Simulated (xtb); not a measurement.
**SnGeNH7 (SMILES [NH2][GeH2][SnH3]): GFN2-xTB**

Wanted: a structure relaxation of SnGeNH7. 

Program for the calculation: xtb 6.7.1.

6 further runs of the same task are left out: 1 that didn't finish, 5 set aside as unsound or not needed.

## (1) The system as given

The species is SnGeNH7 (10 atoms), meant as a singlet with charge 0. SMILES: `[NH2][GeH2][SnH3]`. The shape comes from a force field and isn't a relaxed structure. This is one conformer, not always the lowest. The run starts from this shape.

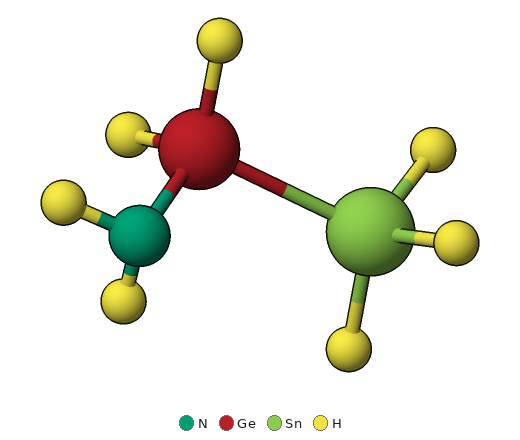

Viewed from a chosen angle; nitrogen teal, germanium red, tin green, hydrogen yellow.

## (2) A geometry optimisation at GFN2-xTB

geom.xyz reads:

```xyz
10

N     -1.725600     0.543000    -0.691700
Ge     0.052500     0.833900    -0.453900
Sn     0.946900    -1.049900     1.053300
H     -1.814100    -0.322700    -1.185500
H     -2.084300     1.312300    -1.397800
H      0.303700     2.227000     0.217900
H      0.802600     0.794900    -1.821200
H      0.726300    -2.584700     0.301500
H      0.172500    -0.980900     2.659800
H      2.702600    -0.824000     1.320700
```

The run is started by

```console
$ xtb geom.xyz -o --json -u 0 --gfn2 | tee geom.out
```

The program printed:

```text
* xtb version 6.7.1
[...]
          :  # basis functions                  31          :
[...]
          :  # electrons                        20          :
[...]
          :  Hamiltonian                  GFN2-xTB          :
[...]
          :  net charge                          0          :
          :  unpaired electrons                  0          :
[...]
   *** convergence criteria satisfied after 13 iterations ***
[...]
   *** GEOMETRY OPTIMIZATION CONVERGED AFTER 12 ITERATIONS ***
[...]
   *** convergence criteria satisfied after 3 iterations ***
[...]
         ::                     SUMMARY                     ::
         :::::::::::::::::::::::::::::::::::::::::::::::::::::
         :: total energy             -10.505244500745 Eh    ::
         :: gradient norm              0.000351675313 Eh/a0 ::
         :: HOMO-LUMO gap              5.778362143440 eV    ::
         ::.................................................::
         :: SCC energy               -10.576576260897 Eh    ::
         :: -> isotropic ES            0.007483874750 Eh    ::
         :: -> anisotropic ES          0.001054113118 Eh    ::
         :: -> anisotropic XC          0.003894951252 Eh    ::
         :: -> dispersion             -0.005481350021 Eh    ::
         :: repulsion energy           0.071331760152 Eh    ::
         :: add. restraining           0.000000000000 Eh    ::
         :: total charge              -0.000000000000 e     ::
         :::::::::::::::::::::::::::::::::::::::::::::::::::::
[...]
        10        2.0000           -0.3986759             -10.8485 (HOMO)
        11                         -0.1863250              -5.0702 (LUMO)
[...]
     #   Z          covCN         q      C6AA      α(0)
     1   7          2.554    -0.372    29.640     8.085
     2  32          3.653     0.185   168.270    23.302
     3  50          3.747    -0.010   336.360    33.447
     4   1          0.861     0.163     1.315     1.796
     5   1          0.861     0.159     1.342     1.814
     6   1          0.937    -0.044     3.946     3.106
     7   1          0.933    -0.050     4.095     3.164
     8   1          0.933    -0.013     3.290     2.836
     9   1          0.934    -0.003     3.101     2.753
    10   1          0.933    -0.015     3.322     2.850
[...]
     #   Z sym  total        # sym  WBO       # sym  WBO       # sym  WBO
 ---------------------------------------------------------------------------
     1   7      3.201 --     2      1.188     4      0.949     5      0.948
     2  32      3.616 --     1      1.188     6      0.845     7      0.822
                             3      0.471
     3  50      2.901 --    10      0.788     8      0.785     9      0.781
                             2      0.471
     4   1      0.973 --     1      0.949
     5   1      0.972 --     1      0.948
     6   1      0.998 --     2      0.845
     7   1      0.997 --     2      0.822
     8   1      1.000 --     3      0.785
     9   1      1.000 --     3      0.781
    10   1      0.998 --     3      0.788
 ---------------------------------------------------------------------------
[...]
molecular dipole:
                 x           y           z       tot (Debye)
 q only:       -0.253       0.022      -0.287
   full:       -0.533       0.412      -0.883       2.823
molecular quadrupole (traceless):
[...]
          | TOTAL ENERGY              -10.505244500745 Eh   |
          | GRADIENT NORM               0.000351675313 Eh/α |
          | HOMO-LUMO GAP               5.778362143440 eV   |
           -------------------------------------------------
[...]
```

Standard error:

```text
normal termination of xtb
```

Run time: 0.11 s. Hardware: 1 thread of Arm Neoverse N1, shared host.

The path in brief:

```csv
step,energy from the first frame kept (eV)
0,0.0000
1,-0.3270
2,-0.1991
3,-0.4059
4,-0.4132
5,-0.4212
6,-0.4244
7,-0.4266
8,-0.4269
9,-0.4273
10,-0.4273
11,-0.4274
```

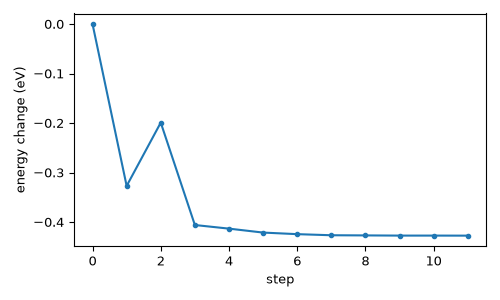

Energy along the run.

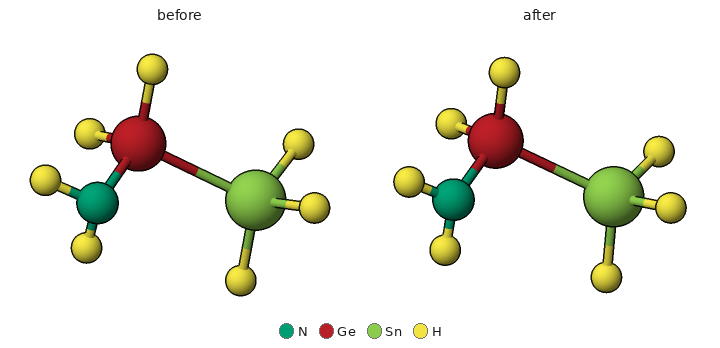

Before and after, at one scale.

After the run. Bond lengths: N1–Ge2 1.805 Å, Ge2–Sn3 2.562 Å, N1–H4 1.010 Å, N1–H5 1.009 Å, Ge2–H6 1.502 Å, Ge2–H7 1.522 Å, Sn3–H8 1.671 Å, Sn3–H9 1.665 Å, Sn3–H10 1.666 Å. Some angles: N1–Ge2–Sn3 107.6°, N1–Ge2–H6 104.6°, N1–Ge2–H7 114.2°, Sn3–Ge2–H6 113.0°, Sn3–Ge2–H7 110.9°, Ge2–N1–H4 117.4°, Ge2–N1–H5 116.8°, Ge2–Sn3–H8 114.3°, Ge2–Sn3–H9 114.9°, Ge2–Sn3–H10 114.7°.

## (3) What came out

At GFN2-xTB:

```
                      quantity          value
       total energy at the end   -10.50524 Eh
                 dipole moment         2.82 D
                   HOMO energy      -10.85 eV
                   LUMO energy       -5.07 eV
                 HOMO–LUMO gap        5.78 eV
             dispersion energy  -14.39 kJ/mol
mean polarisability (D4 model)     83.2 bohr³
```

At the final geometry: Bond lengths: N1–Ge2 1.805 Å, Ge2–Sn3 2.562 Å, N1–H4 1.010 Å, N1–H5 1.009 Å, Ge2–H6 1.502 Å, Ge2–H7 1.522 Å, Sn3–H8 1.671 Å, Sn3–H9 1.665 Å, Sn3–H10 1.666 Å. Some angles: N1–Ge2–Sn3 107.6°, N1–Ge2–H6 104.6°, N1–Ge2–H7 114.2°, Sn3–Ge2–H6 113.0°, Sn3–Ge2–H7 110.9°, Ge2–N1–H4 117.4°, Ge2–N1–H5 116.8°, Ge2–Sn3–H8 114.3°, Ge2–Sn3–H9 114.9°, Ge2–Sn3–H10 114.7°. The optimisation took 12 steps and changed the energy by -0.427 eV. Mulliken charges run from -0.37 on N1 to +0.18 on Ge2.
